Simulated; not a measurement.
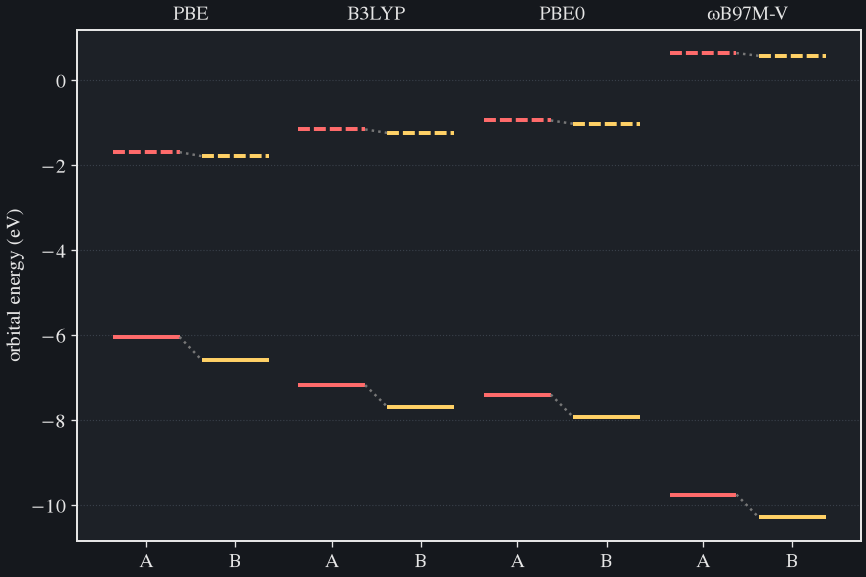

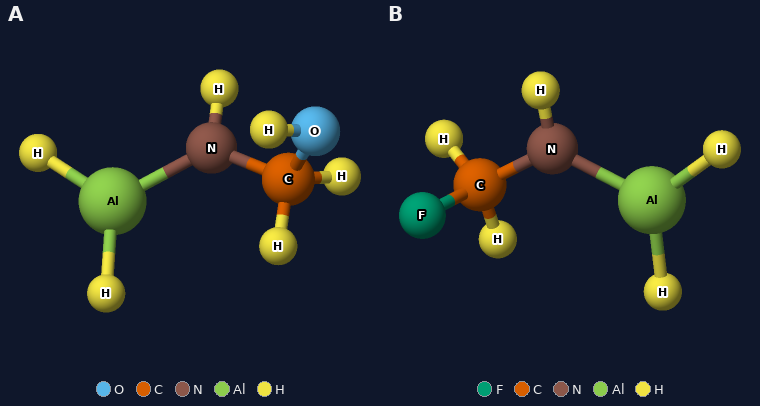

One change: A, CH₆AlNO (SMILES OC[NH][AlH2]), becomes B, CH₅AlFN (SMILES FC[NH][AlH2]). OH on C is replaced by F. HOMO (solid) and LUMO (dashed) computed in def2-TZVPP at PBE0-D4/def2-TZVP geometries, both minima by their frequencies, gas phase. Empty levels above zero depend strongly on the basis.

Question: What does the change do to HOMO and LUMO?

Answer: PBE: the HOMO falls by 0.55 eV, the LUMO falls by 0.09 eV, and the separation goes from 4.35 to 4.80 eV. B3LYP: the HOMO falls by 0.51 eV, the LUMO falls by 0.08 eV, and the separation goes from 6.02 to 6.45 eV. PBE0: the HOMO falls by 0.53 eV, the LUMO falls by 0.08 eV, and the separation goes from 6.45 to 6.90 eV. ωB97M-V: the HOMO falls by 0.54 eV, the LUMO falls by 0.06 eV, and the separation goes from 10.39 to 10.86 eV.

Question: Do the functionals agree on the effect?

Answer: They agree on the direction for both levels; the HOMO shift lies between −0.55 and −0.51 eV and the LUMO shift between −0.09 and −0.06 eV, while the separations themselves differ by up to 6.1 eV between functionals.

Known limits of this run: one conformer of each flexible molecule.
